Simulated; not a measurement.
## Molecular dynamics of C7H8S (part 1 of 3)

The run: molecular dynamics of C7H8S, SMILES CSc1ccccc1. Method and program: B97M-V/x2c-SVPall, RKS, sfX2C.

The geometry comes from this level: PBE0-D4/def2-TZVP.

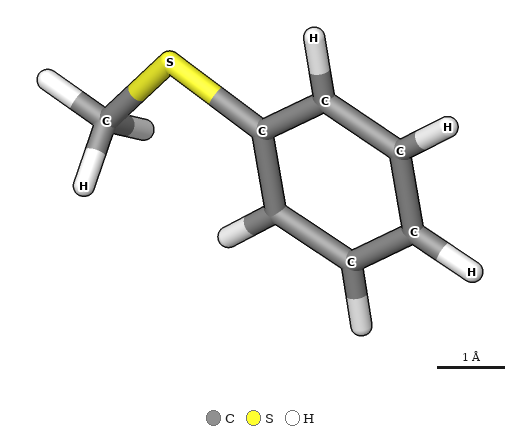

*The input geometry (stick view, seen at a tilt).*

## Input
```yaml
basis:
  gaussian:
    orbitals: x2c-SVPall.json
crystal:
  periodic: [false, false, false]
  atoms:
    - {symbol: C, position_ang: [-2.788030, -0.780080, -0.404440]}
    - {symbol: S, position_ang: [-2.006080, 0.825120, -0.533740]}
    - {symbol: C, position_ang: [-0.328400, 0.490750, -0.149670]}
    - {symbol: C, position_ang: [0.170630, -0.768760, 0.167990]}
    - {symbol: C, position_ang: [1.518580, -0.929540, 0.457690]}
    - {symbol: C, position_ang: [2.381910, 0.152430, 0.435550]}
    - {symbol: C, position_ang: [1.884080, 1.410060, 0.118400]}
    - {symbol: C, position_ang: [0.543880, 1.581200, -0.171600]}
    - {symbol: H, position_ang: [-3.840000, -0.614040, -0.637590]}
    - {symbol: H, position_ang: [-2.376430, -1.487700, -1.125640]}
    - {symbol: H, position_ang: [-2.712420, -1.184540, 0.605990]}
    - {symbol: H, position_ang: [-0.481540, -1.631730, 0.192840]}
    - {symbol: H, position_ang: [1.891820, -1.917540, 0.703270]}
    - {symbol: H, position_ang: [3.432890, 0.020320, 0.662720]}
    - {symbol: H, position_ang: [2.546740, 2.267860, 0.096500]}
    - {symbol: H, position_ang: [0.162370, 2.566200, -0.418270]}
hamiltonian:
  xc: {name: B97M-V}
md:
  timestep: 0.25 fs
  n_steps: 30
  ensemble: nvt_nose_hoover
  temperature: 1000
  initial_velocities: maxwell_boltzmann
  seed: 1
```

Hardware: 4 threads of Arm Neoverse V1, 24 GiB of memory available, shared host.

Run as:
```bash
dft run input.yaml --threads 4 --pin off --max-ram 12180MiB --events-out events.jsonl --progress --plain --runs-dir runs
```

## The program's output
```
Functional definition: B97M-V
  name "B97M-V"
  parameter cx00 = 1.000
  parameter cx01 = 1.308
  parameter cx02 = 1.901
  parameter cx10 = 0.416
  parameter cx11 = 3.070
  parameter css00 = 1.000
  parameter css02 = -1.855
  parameter css10 = -5.668
  parameter css32 = -20.497
  parameter css42 = -20.364
  parameter cos00 = 1.000
  parameter cos01 = 1.573
  parameter cos03 = -6.298
  parameter cos10 = 2.535
  parameter cos32 = -6.427
  parameter b = 6.0
  parameter c = 0.01
  gx(w, u) = cx00 + cx01*u + cx02*u^2 + (cx10 + cx11*u)*w
  gss(w, u) = css00 + css02*u^2 + css10*w + (css32*w^3 + css42*w^4)*u^2
  gos(w, u) = cos00 + cos01*u + cos03*u^3 + cos10*w + cos32*w^3*u^2
  exchange = spin_sum(e_x_unif_s*gx(b97_w, b97_u_x))
  correlation = spin_sum(e_c_pw_mod_same_spin*gss(b97_w, b97_u_same))
      + integral(e_c_pw_mod_opposite_spin*gos(b97_w_opposite, b97_u_opposite)) + vv10(b, c)
1765 factors; their error is unknown
mean field evaluation 1: about -18232.0501 eV, gradient 7.0e1 eV
mean field evaluation 2: about -18216.4583 eV, gradient 1.0e2 eV
mean field evaluation 4: about -18245.1271 eV, gradient 1.1e1 eV
mean field evaluation 8: about -18245.4733 eV, gradient 2.0e-1 eV
mean field evaluation 16: about -18245.3673 eV, gradient 2.9e-3 eV
mean field -18245.36729915 eV, -670.5048810897 hartree, gradient 1.9e-5 eV, S^2 0.000000; 0 other end points of the search recorded, 0 dependent functions left out
the calculation of the forces begins
reference -18245.36735693 eV, -670.5048832128 hartree; 33, 33 occupied and 123, 123 virtual orbitals, 1765 factors
md step     0: t =     0.00 fs  T =  1000.0 K  F+E_penalty+E_count = -18245.36729915 eV  E_kin = 1.809640 eV  conserved = -18243.55765917 eV  (33 SCF iters)
these checks for a lower state are left out or cut short: starts, cluster_reference, orbital_swaps, neighbouring_geometries, increment
1765 factors; their error is unknown
mean field -18245.35719668 eV, -670.5045098307 hartree, gradient 1.3e-5 eV, S^2 0.000000; 0 other end points of the search recorded, 0 dependent functions left out
the calculation of the forces begins
reference -18245.35725442 eV, -670.5045119526 hartree; 33, 33 occupied and 123, 123 virtual orbitals, 1765 factors
md step     1: t =     0.25 fs  T =   994.5 K  F+E_penalty+E_count = -18245.35719668 eV  E_kin = 1.799649 eV  conserved = -18243.55754785 eV  (36 SCF iters)
[... from here on the SCF iterations and repeated set-up lines of each step are left out, up to the last step ...]
md step     2: t =     0.50 fs  T =   978.6 K  F+E_penalty+E_count = -18245.32827012 eV  E_kin = 1.770895 eV  conserved = -18243.55737523 eV  (35 SCF iters)
md step     3: t =     0.75 fs  T =   953.7 K  F+E_penalty+E_count = -18245.28300347 eV  E_kin = 1.725842 eV  conserved = -18243.55716222 eV  (35 SCF iters)
md step     4: t =     1.00 fs  T =   921.5 K  F+E_penalty+E_count = -18245.22456464 eV  E_kin = 1.667638 eV  conserved = -18243.55692928 eV  (35 SCF iters)
md step     5: t =     1.25 fs  T =   884.0 K  F+E_penalty+E_count = -18245.15648948 eV  E_kin = 1.599801 eV  conserved = -18243.55669367 eV  (36 SCF iters)
md step     6: t =     1.50 fs  T =   843.2 K  F+E_penalty+E_count = -18245.08240274 eV  E_kin = 1.525944 eV  conserved = -18243.55647006 eV  (35 SCF iters)
md step     7: t =     1.75 fs  T =   801.0 K  F+E_penalty+E_count = -18245.00577874 eV  E_kin = 1.449527 eV  conserved = -18243.55627025 eV  (35 SCF iters)
md step     8: t =     2.00 fs  T =   759.1 K  F+E_penalty+E_count = -18244.92974686 eV  E_kin = 1.373674 eV  conserved = -18243.55610275 eV  (35 SCF iters)
md step     9: t =     2.25 fs  T =   718.9 K  F+E_penalty+E_count = -18244.85694734 eV  E_kin = 1.301019 eV  conserved = -18243.55597327 eV  (35 SCF iters)
md step    10: t =     2.50 fs  T =   681.7 K  F+E_penalty+E_count = -18244.78943908 eV  E_kin = 1.233618 eV  conserved = -18243.55588366 eV  (35 SCF iters)
md step    11: t =     2.75 fs  T =   648.1 K  F+E_penalty+E_count = -18244.72866434 eV  E_kin = 1.172917 eV  conserved = -18243.55583238 eV  (36 SCF iters)
md step    12: t =     3.00 fs  T =   618.8 K  F+E_penalty+E_count = -18244.67546475 eV  E_kin = 1.119761 eV  conserved = -18243.55581483 eV  (36 SCF iters)
md step    13: t =     3.25 fs  T =   593.7 K  F+E_penalty+E_count = -18244.63014118 eV  E_kin = 1.074456 eV  conserved = -18243.55582611 eV  (35 SCF iters)
md step    14: t =     3.50 fs  T =   573.0 K  F+E_penalty+E_count = -18244.59253583 eV  E_kin = 1.036851 eV  conserved = -18243.55585978 eV  (35 SCF iters)
md step    15: t =     3.75 fs  T =   556.1 K  F+E_penalty+E_count = -18244.56212671 eV  E_kin = 1.006430 eV  conserved = -18243.55591030 eV  (35 SCF iters)
md step    16: t =     4.00 fs  T =   542.9 K  F+E_penalty+E_count = -18244.53811353 eV  E_kin = 0.982397 eV  conserved = -18243.55597409 eV  (36 SCF iters)
md step    17: t =     4.25 fs  T =   532.6 K  F+E_penalty+E_count = -18244.51948347 eV  E_kin = 0.963740 eV  conserved = -18243.55604868 eV  (35 SCF iters)
md step    18: t =     4.50 fs  T =   524.6 K  F+E_penalty+E_count = -18244.50505603 eV  E_kin = 0.949281 eV  conserved = -18243.55613310 eV  (35 SCF iters)
md step    19: t =     4.75 fs  T =   518.2 K  F+E_penalty+E_count = -18244.49350831 eV  E_kin = 0.937697 eV  conserved = -18243.55622681 eV  (35 SCF iters)
md step    20: t =     5.00 fs  T =   512.6 K  F+E_penalty+E_count = -18244.48339411 eV  E_kin = 0.927543 eV  conserved = -18243.55632910 eV  (35 SCF iters)
md step    21: t =     5.25 fs  T =   506.9 K  F+E_penalty+E_count = -18244.47317142 eV  E_kin = 0.917280 eV  conserved = -18243.55643669 eV  (35 SCF iters)
md step    22: t =     5.50 fs  T =   500.3 K  F+E_penalty+E_count = -18244.46126237 eV  E_kin = 0.905337 eV  conserved = -18243.55654297 eV  (35 SCF iters)
md step    23: t =     5.75 fs  T =   491.9 K  F+E_penalty+E_count = -18244.44616372 eV  E_kin = 0.890220 eV  conserved = -18243.55663748 eV  (35 SCF iters)
md step    24: t =     6.00 fs  T =   481.1 K  F+E_penalty+E_count = -18244.42661994 eV  E_kin = 0.870691 eV  conserved = -18243.55670433 eV  (35 SCF iters)
md step    25: t =     6.25 fs  T =   467.5 K  F+E_penalty+E_count = -18244.40186380 eV  E_kin = 0.845998 eV  conserved = -18243.55672473 eV  (35 SCF iters)
md step    26: t =     6.50 fs  T =   451.0 K  F+E_penalty+E_count = -18244.37189715 eV  E_kin = 0.816164 eV  conserved = -18243.55667990 eV  (35 SCF iters)
md step    27: t =     6.75 fs  T =   432.3 K  F+E_penalty+E_count = -18244.33776089 eV  E_kin = 0.782240 eV  conserved = -18243.55655672 eV  (35 SCF iters)
md step    28: t =     7.00 fs  T =   412.5 K  F+E_penalty+E_count = -18244.30170762 eV  E_kin = 0.746480 eV  conserved = -18243.55635494 eV  (35 SCF iters)
md step    29: t =     7.25 fs  T =   393.6 K  F+E_penalty+E_count = -18244.26717226 eV  E_kin = 0.712299 eV  conserved = -18243.55609306 eV  (35 SCF iters)
these checks for a lower state are left out or cut short: starts, cluster_reference, orbital_swaps, neighbouring_geometries, increment
1765 factors; their error is unknown
mean field -18244.23845279 eV, -670.4633967512 hartree, gradient 2.3e-5 eV, S^2 0.000000; 0 other end points of the search recorded, 0 dependent functions left out
the calculation of the forces begins
reference -18244.23851067 eV, -670.4633988782 hartree; 33, 33 occupied and 123, 123 virtual orbitals, 1765 factors
1765 factors; their error is unknown
mean field evaluation 256: about -18244.3290 eV, gradient 3.8e-1 eV
mean field -18244.23845279 eV, -670.4633967512 hartree, gradient 3.1e-5 eV, S^2 0.000000; 1 other end points of the search recorded, 0 dependent functions left out
the calculation of the forces begins
reference -18244.23851067 eV, -670.4633988782 hartree; 33, 33 occupied and 123, 123 virtual orbitals, 1765 factors
md step    30: t =     7.50 fs  T =   378.0 K  F+E_penalty+E_count = -18244.23845279 eV  E_kin = 0.683954 eV  conserved = -18243.55581150 eV  (35 SCF iters)
```

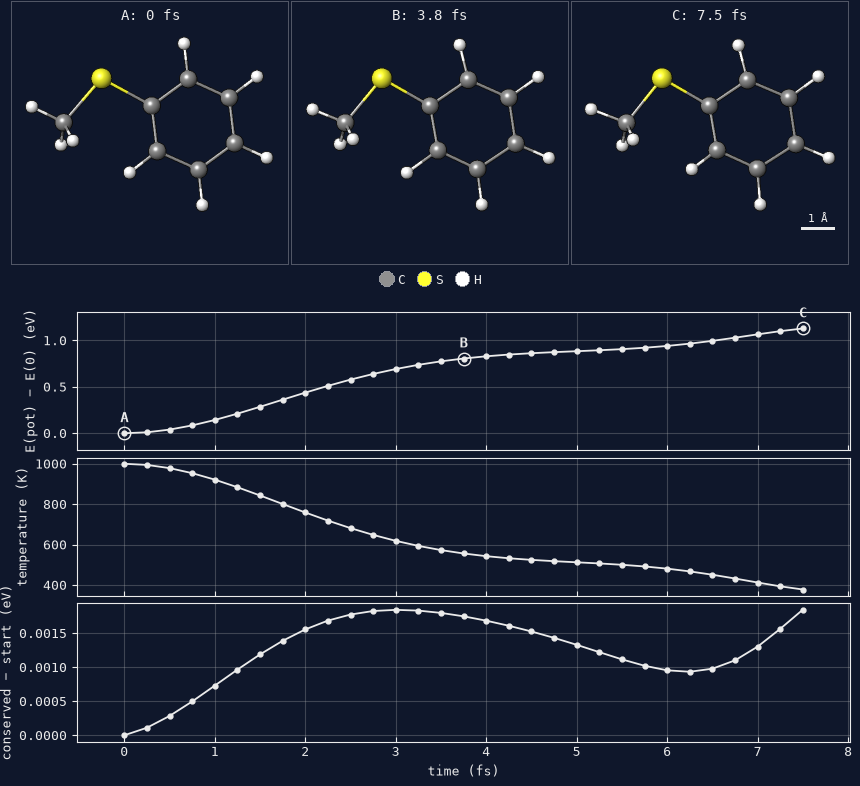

*Frames of the molecular dynamics (ball-and-stick, seen at a tilt) above the curves, on which the letters mark them.*

The trajectory kept here has 31 frames over 7.5 fs. The temperature starts at 1000 K, ranges from 378 to 1000 K and averages 481 K over the second half. The potential energy ends 1.129 eV above its first value. The conserved quantity stays within 0.0018 eV. After an unweighted best fit of the last frame on the first, the root-mean-square displacement is 0.13 Å, and H15 has moved furthest (0.28 Å).

```
Total energy: -18244.23851067 eV, -670.4633988782 hartree
Relativity: scalar
Atom 0 at    -2.696493    -0.767599    -0.410439 Å, force    -2.665048    -1.177577    -0.859644 eV/Å
Atom 1 at    -1.990568     0.831655    -0.544320 Å, force    -1.629209     0.533547    -0.467864 eV/Å
Atom 2 at    -0.419134     0.472829    -0.112255 Å, force     3.769712     1.628499    -0.118959 eV/Å
Atom 3 at     0.131595    -0.739651     0.221248 Å, force     1.297551     1.692602     0.116463 eV/Å
Atom 4 at     1.465658    -0.909871     0.472775 Å, force     3.359371     0.510865    -0.798406 eV/Å
Atom 5 at     2.475817     0.134336     0.309732 Å, force    -3.739707    -0.301227     1.355403 eV/Å
Atom 6 at     1.872891     1.405237     0.135750 Å, force     0.945889    -0.010191     0.558517 eV/Å
Atom 7 at     0.520554     1.542922    -0.147638 Å, force    -1.413509     0.134382    -0.652458 eV/Å
Atom 8 at    -3.764804    -0.702611    -0.830458 Å, force     1.167843     0.257076     1.067010 eV/Å
Atom 9 at    -2.317708    -1.500016    -1.159171 Å, force     0.540910     0.229455     0.790571 eV/Å
Atom 10 at    -2.735307    -1.145134     0.647391 Å, force     0.083160     0.086346    -1.006397 eV/Å
Atom 11 at    -0.498340    -1.509047     0.325417 Å, force    -2.219657    -3.423796     0.468583 eV/Å
Atom 12 at     1.821758    -1.917227     0.701569 Å, force    -0.106634     0.037180     0.089792 eV/Å
Atom 13 at     3.496210     0.036364     0.666187 Å, force     0.065177    -0.205157    -0.246763 eV/Å
Atom 14 at     2.456935     2.303093     0.424559 Å, force    -0.181052    -0.303567    -0.962451 eV/Å
Atom 15 at     0.049789     2.458358    -0.540921 Å, force     0.725202     0.311565     0.666604 eV/Å
Dipole moment:    -0.180109    -0.260812     0.041268 e Å
```

## Trajectory as extended XYZ (Å, eV, eV/Å), 31 frames, from step=0 to step=30
```
16
Properties=species:S:1:pos:R:3:forces:R:3 step=0 time_fs=0.0 energy=-18245.36730 temperature=1000.0
C    -2.7880   -0.7801   -0.4044    0.0152   0.1179  -0.0174
S    -2.0061    0.8251   -0.5337   -0.0997   0.1655  -0.0484
C    -0.3284    0.4908   -0.1497   -0.1893   0.0311  -0.0418
C     0.1706   -0.7688    0.1680   -0.0501  -0.1615   0.0184
C     1.5186   -0.9295    0.4577    0.0315  -0.1110   0.0258
C     2.3819    0.1524    0.4355    0.1455  -0.0023   0.0283
C     1.8841    1.4101    0.1184    0.0892   0.0843   0.0029
C     0.5439    1.5812   -0.1716   -0.0322   0.1363  -0.0304
H    -3.8400   -0.6140   -0.6376   -0.1103  -0.0077  -0.0202
H    -2.3764   -1.4877   -1.1256    0.0404  -0.1314  -0.0815
H    -2.7124   -1.1845    0.6060   -0.0004  -0.0945   0.1288
H    -0.4815   -1.6317    0.1928   -0.0863  -0.1358   0.0068
H     1.8918   -1.9175    0.7033    0.0542  -0.1489   0.0369
H     3.4329    0.0203    0.6627    0.1581  -0.0197   0.0339
H     2.5467    2.2679    0.0965    0.0977   0.1285  -0.0033
H     0.1624    2.5662   -0.4183   -0.0635   0.1493  -0.0387
16
Properties=species:S:1:pos:R:3:forces:R:3 step=1 time_fs=0.2 energy=-18245.35720 temperature=994.5
C    -2.7850   -0.7797   -0.4042    0.1508   0.1492  -0.1073
S    -2.0054    0.8253   -0.5340   -0.1525   0.1684  -0.0627
C    -0.3328    0.4893   -0.1484    0.0473   0.2001  -0.0503
C     0.1716   -0.7661    0.1697   -0.6235  -0.6791   0.0247
C     1.5146   -0.9292    0.4582    0.4173   0.0065   0.0242
C     2.3862    0.1522    0.4309   -0.0533  -0.0912   0.0843
C     1.8829    1.4100    0.1187    0.1773  -0.0068   0.0545
C     0.5444    1.5802   -0.1705   -0.2378   0.0014  -0.0666
H    -3.8285   -0.6205   -0.6451   -0.3841   0.0703  -0.0401
H    -2.3798   -1.4856   -1.1277    0.1267  -0.1828  -0.0928
H    -2.7136   -1.1799    0.6036    0.0158  -0.1636   0.2511
H    -0.4945   -1.6388    0.1975    0.2848   0.2889  -0.0009
H     1.8907   -1.9158    0.7026    0.0354  -0.1779   0.0455
H     3.4375    0.0214    0.6646    0.0940  -0.0232   0.0050
H     2.5432    2.2671    0.1109    0.1388   0.2055  -0.0456
H     0.1557    2.5588   -0.4244   -0.0371   0.2343  -0.0229
16
Properties=species:S:1:pos:R:3:forces:R:3 step=2 time_fs=0.5 energy=-18245.32827 temperature=978.6
C    -2.7819   -0.7793   -0.4039    0.2885   0.1782  -0.1939
S    -2.0047    0.8254   -0.5343   -0.2075   0.1715  -0.0777
C    -0.3373    0.4878   -0.1471    0.2834   0.3631  -0.0578
C     0.1725   -0.7635    0.1714   -1.1643  -1.1425   0.0308
C     1.5106   -0.9289    0.4588    0.8035   0.1140   0.0231
C     2.3905    0.1519    0.4263   -0.2466  -0.1746   0.1416
C     1.8817    1.4100    0.1189    0.2722  -0.0906   0.1046
C     0.5448    1.5792   -0.1694   -0.4442  -0.1232  -0.1041
H    -3.8173   -0.6270   -0.6525   -0.6572   0.1465  -0.0632
H    -2.3830   -1.4835   -1.1298    0.2118  -0.2317  -0.1014
H    -2.7148   -1.1754    0.6014    0.0304  -0.2309   0.3705
H    -0.5072   -1.6457    0.2022    0.6216   0.6632  -0.0096
H     1.8895   -1.9143    0.7019    0.0157  -0.2031   0.0532
H     3.4422    0.0224    0.6664    0.0276  -0.0262  -0.0244
H     2.5398    2.2665    0.1253    0.1739   0.2745  -0.0860
H     0.1490    2.5515   -0.4306   -0.0087   0.3120  -0.0058
16
Properties=species:S:1:pos:R:3:forces:R:3 step=3 time_fs=0.8 energy=-18245.28300 temperature=953.7
C    -2.7788   -0.7788   -0.4037    0.4215   0.2040  -0.2765
S    -2.0040    0.8256   -0.5346   -0.2645   0.1749  -0.0934
C    -0.3417    0.4864   -0.1458    0.5181   0.5190  -0.0643
C     0.1734   -0.7610    0.1731   -1.6681  -1.5497   0.0364
C     1.5067   -0.9286    0.4593    1.1873   0.2108   0.0225
C     2.3947    0.1517    0.4217   -0.4344  -0.2522   0.1998
C     1.8806    1.4100    0.1192    0.3741  -0.1653   0.1533
C     0.5453    1.5782   -0.1682   -0.6505  -0.2355  -0.1430
H    -3.8064   -0.6333   -0.6601   -0.9216   0.2194  -0.0876
H    -2.3862   -1.4816   -1.1320    0.2947  -0.2772  -0.1063
H    -2.7160   -1.1710    0.5994    0.0430  -0.2950   0.4836
H    -0.5196   -1.6523    0.2069    0.9211   0.9854  -0.0186
H     1.8884   -1.9128    0.7013   -0.0050  -0.2243   0.0601
H     3.4469    0.0234    0.6682   -0.0397  -0.0289  -0.0539
H     2.5364    2.2660    0.1397    0.2017   0.3337  -0.1248
H     0.1423    2.5445   -0.4368    0.0221   0.3809   0.0128
```

Time and hardware: the run behind this (16 atoms in its input) took 5.5 min of wall time on 4 threads of Arm Neoverse V1. The machine was shared, and the program was a development build.
